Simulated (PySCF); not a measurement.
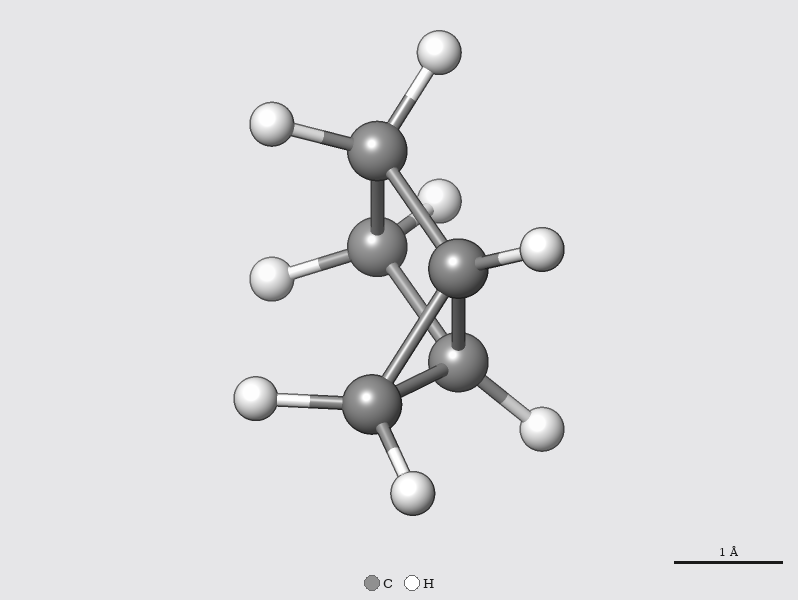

The picture shows a molecular structure as a ball-and-stick model. Every bond is drawn as one stick, whatever its order.

Computed geometry: GFN2-xTB optimisation. No frequency run is at hand to confirm it as a minimum.

What does the picture show?

The molecule is C₅H₈. SMILES: `C1C[C@H]2C[C@@H]12`. Independent rings (smallest set): 1 of 3 members, 1 of 4 members. This geometry has Cs symmetry.

More results for the same structure follow; atom numbers are the same in all pictures, views and colours differ.

## Dipole moment

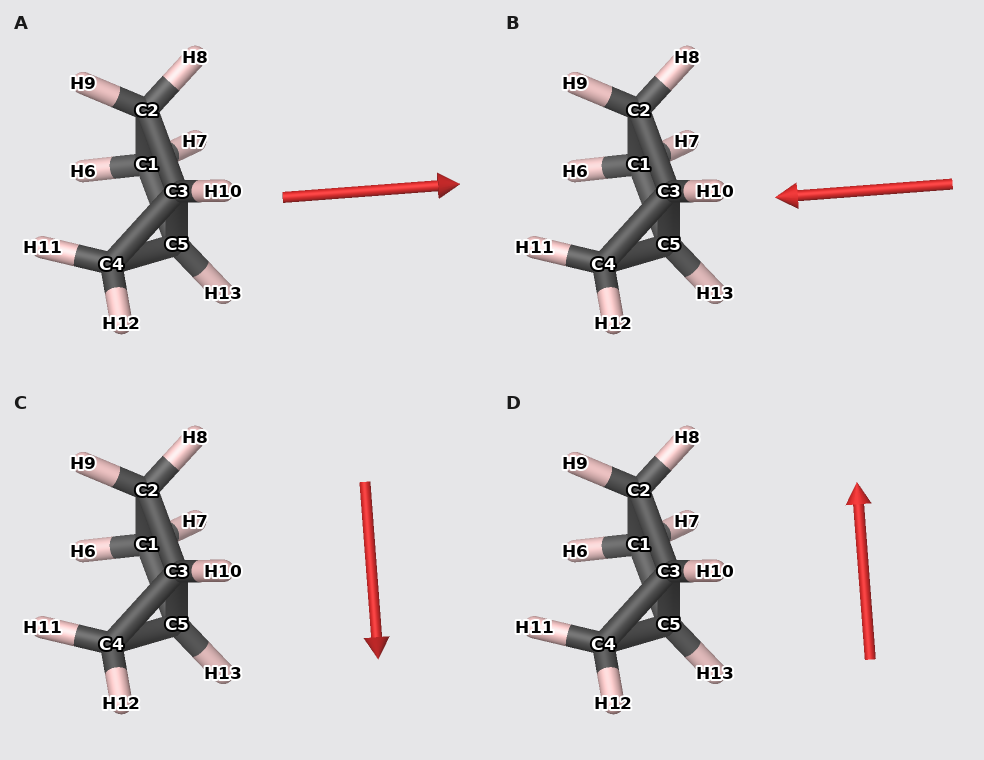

The same molecule four times, each with an arrow. No frequency run is at hand to confirm it as a minimum. Properties computed with PBE0/pcSseg-1, gas phase (PySCF 2.14.0).

Question: Which arrow points along the dipole moment, from the negative to the positive end?

Answer: A. The dipole moment is 0.28 D; it points from the side of H11 to the side of H10, H13 (the outermost atoms at the two ends).

## Ring current

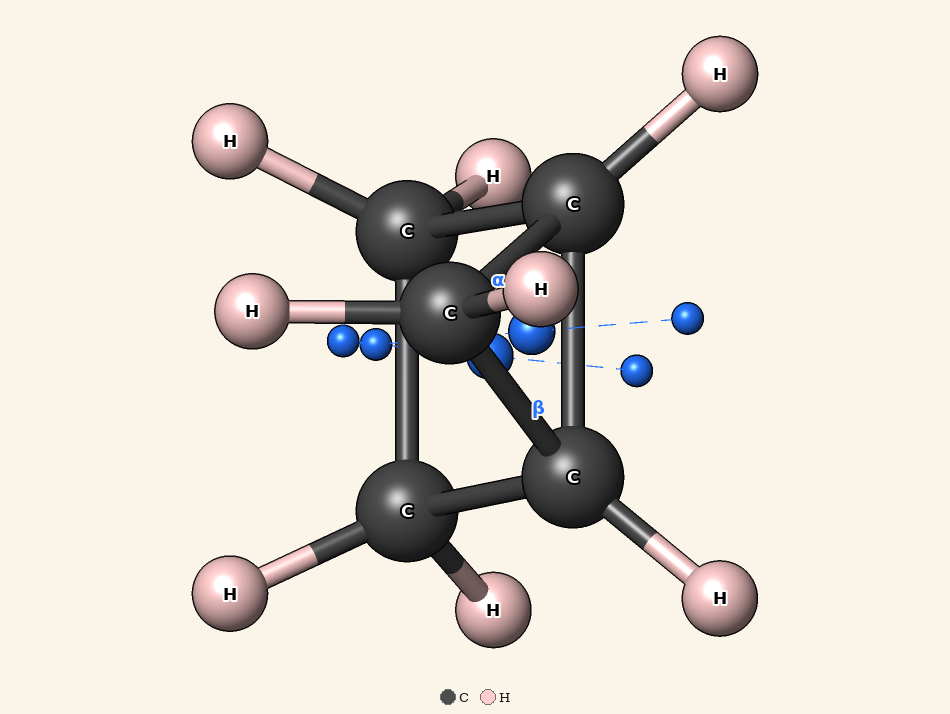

The small points mark where nucleus-independent chemical shifts (NICS) were computed: at the centre of each lettered ring and 1 Å above and below it. No frequency run is at hand to confirm it as a minimum. Method: GIAO PBE0/pcSseg-1 NMR shielding, non-relativistic, gas phase (PySCF 2.14.0).

Give NICS(0), NICS(1) and the out-of-plane component NICS(1)zz for each ring (means of the two sides).

```tsv
ring	members	NICS(0)	NICS(1)	NICS(1)zz
α	C4	−6.6	−2.6	1.9
β	C3	−43.4	−7.6	−22.3
```

Values in ppm.

## NMR shielding

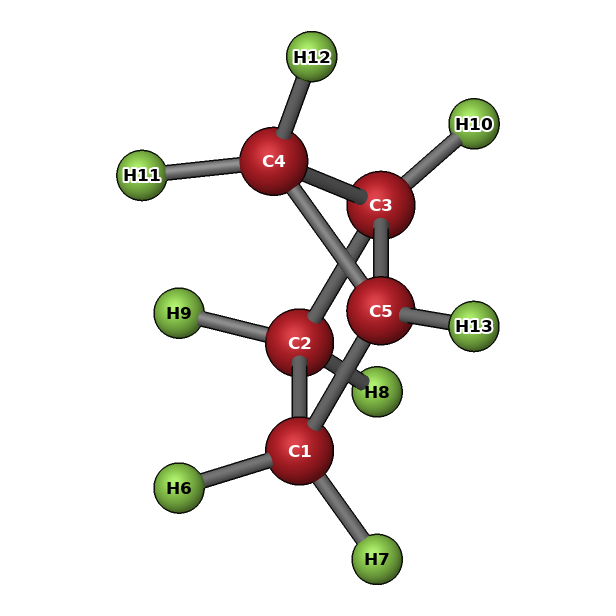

The questions are on isotropic NMR shieldings of the H atoms. No frequency run is at hand to confirm it as a minimum. Level of theory: GIAO PBE0/pcSseg-1 NMR shielding, non-relativistic, gas phase (PySCF 2.14.0).

List the isotropic NMR shieldings of the H atoms.

```csv
atom,σ (ppm)
H6,30.35
H7,29.62
H8,29.62
H9,30.34
H10,30.19
H11,31.52
H12,31.03
H13,30.19
```

## Charges

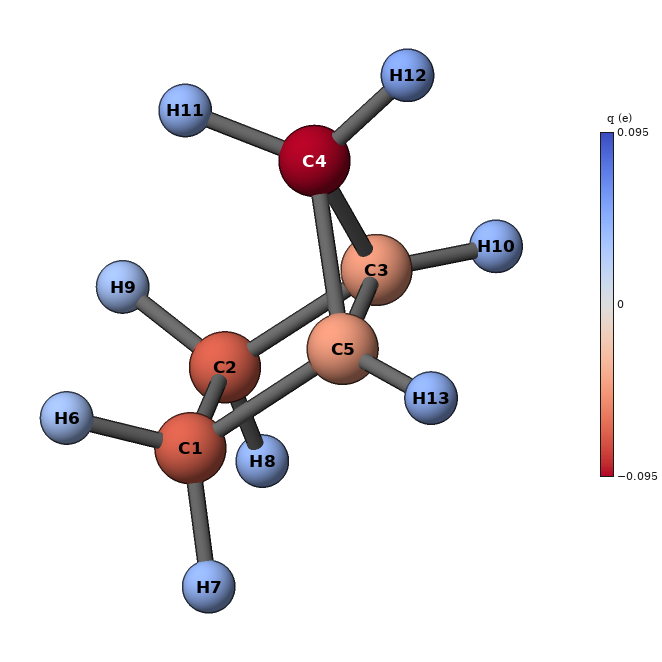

Atoms are coloured by their Hirshfeld charges. No frequency run is at hand to confirm it as a minimum. Properties computed with PBE0/pcSseg-1, gas phase (PySCF 2.14.0).

Give the Hirshfeld charges atom by atom.

| atom | value (e) |
| --- | --- |
| C1 | −0.07 |
| C2 | −0.07 |
| C3 | −0.04 |
| C4 | −0.09 |
| C5 | −0.04 |
| H6 | 0.03 |
| H7 | 0.04 |
| H8 | 0.04 |
| H9 | 0.03 |
| H10 | 0.04 |
| H11 | 0.04 |
| H12 | 0.05 |
| H13 | 0.04 |

Timing: the PBE0/pcSseg-1 NMR shielding run behind this (13 atoms in its input) took 9.2 s of wall time on one thread (processor not recorded).
